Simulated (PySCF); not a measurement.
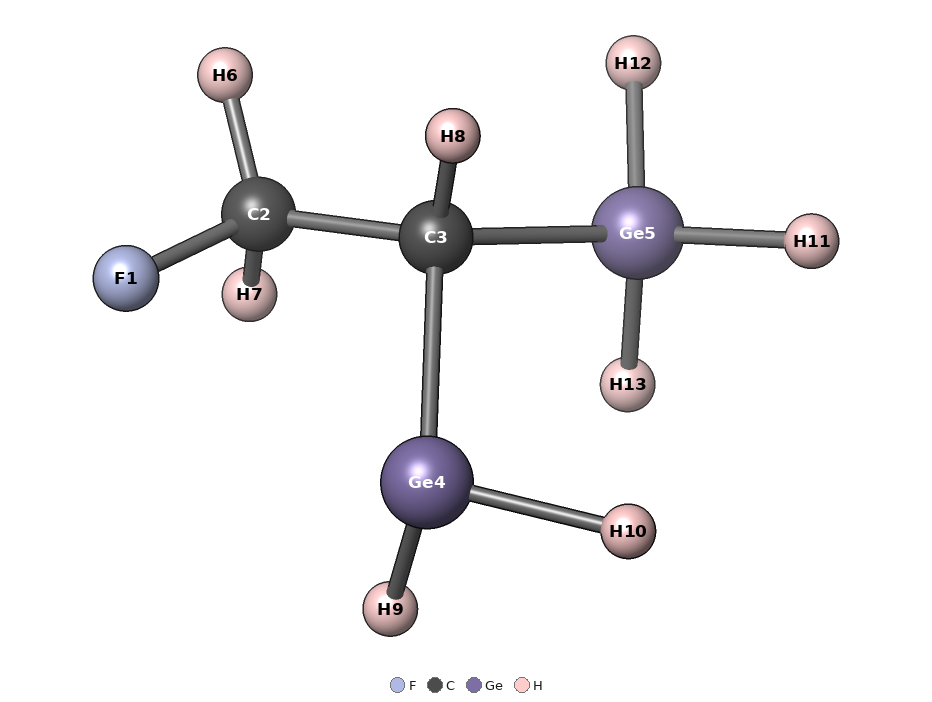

Charge 0, doublet. The computed structure is the end point of a GFN2-xTB optimisation. No frequency run is at hand to confirm it as a minimum. Properties computed with UKS B3LYP, def2-TZVP-core on Ge, pcH-1 on C F H, non-relativistic (PySCF 2.14.0).

Give the isotropic hyperfine couplings (Fermi-contact term alone) of F1, C2, C3, H6, H7, H8, H9, H10, H11, H12, H13.

```json
{"atom": "F1", "isotope": "19F", "a_iso (MHz)": "9.7"}
{"atom": "C2", "isotope": "13C", "a_iso (MHz)": "−2.8"}
{"atom": "C3", "isotope": "13C", "a_iso (MHz)": "14.1"}
{"atom": "H6", "isotope": "1H", "a_iso (MHz)": "8.2"}
{"atom": "H7", "isotope": "1H", "a_iso (MHz)": "−0.1"}
{"atom": "H8", "isotope": "1H", "a_iso (MHz)": "0.0"}
{"atom": "H9", "isotope": "1H", "a_iso (MHz)": "92.9"}
{"atom": "H10", "isotope": "1H", "a_iso (MHz)": "125.0"}
{"atom": "H11", "isotope": "1H", "a_iso (MHz)": "−0.4"}
{"atom": "H12", "isotope": "1H", "a_iso (MHz)": "48.8"}
{"atom": "H13", "isotope": "1H", "a_iso (MHz)": "1.8"}
```

The geometry is semi-empirical. Around Ge such bond lengths and angles can be off by a tenth of an ångström or more and by several degrees, and values that hang on the shape move with them.

The PySCF run behind this (13 atoms in its input) took 8.5 min (wall time) on one thread of Intel Xeon at 2.5 GHz, with a peak memory of 1.3 GiB. The host was shared with other jobs, which can slow a run.
